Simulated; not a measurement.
# Amorphous germanium at different densities

Eight cells of 72 atoms were melted with Tersoff's potential (1989) and cooled at 20 K/ps, then relaxed with PBE at fixed density. Neighbours are counted within 3.0 Å in all cells; bars show the error that counting so few atoms brings.

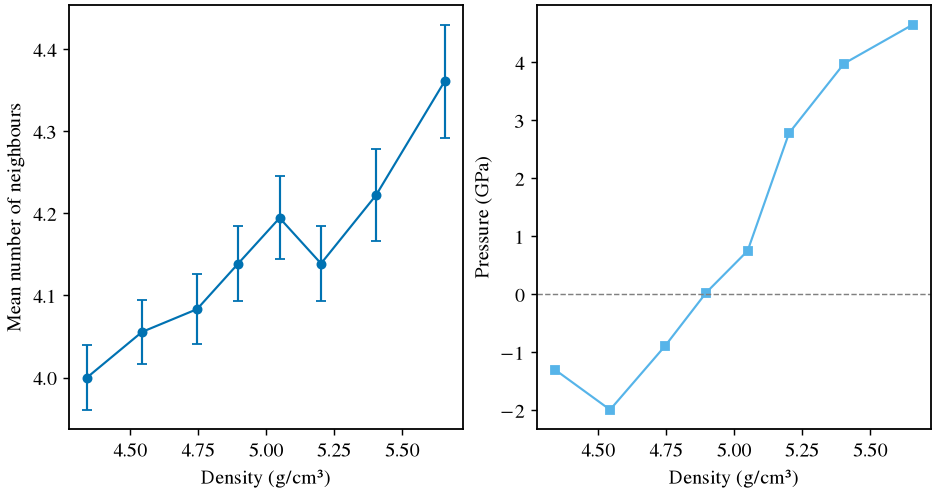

The mean number of neighbours rises from 4.00 at 4.343 g/cm³ to 4.36 at 5.656 g/cm³. PBE finds no pressure at about 4.89 g/cm³, the density at which such a cell would rest; so small a cell, quenched this fast, needn't agree with the real solid.

Unless a measurement is named, the values are calculated.

Wall times of the underlying runs (relaxation of atoms, PBE, Ge, 72 atoms, k-mesh 1×1×1, cutoff 420 eV), on shared hosts:

| hardware | runs | wall time |
| --- | --- | --- |
| 8 threads of Intel Xeon at 2.70GHz | 1 | 2.5 min |
| 4 threads of Intel Xeon Platinum 8581C at 2.30GHz (Emerald Rapids) | 1 | 2.6 min |
| 4 threads of Arm Neoverse V2 | 1 | 3.3 min |
| 4 threads of AMD EPYC 9R45 (Zen 5) | 1 | 2 min |
| 4 threads of Arm Neoverse V1 | 2 | 8.7 to 11 min each |
| 8 threads of Arm Neoverse V2 | 1 | 3 min |
| 8 threads of Intel Xeon 6975P-C (Granite Rapids) | 1 | 3.7 min |
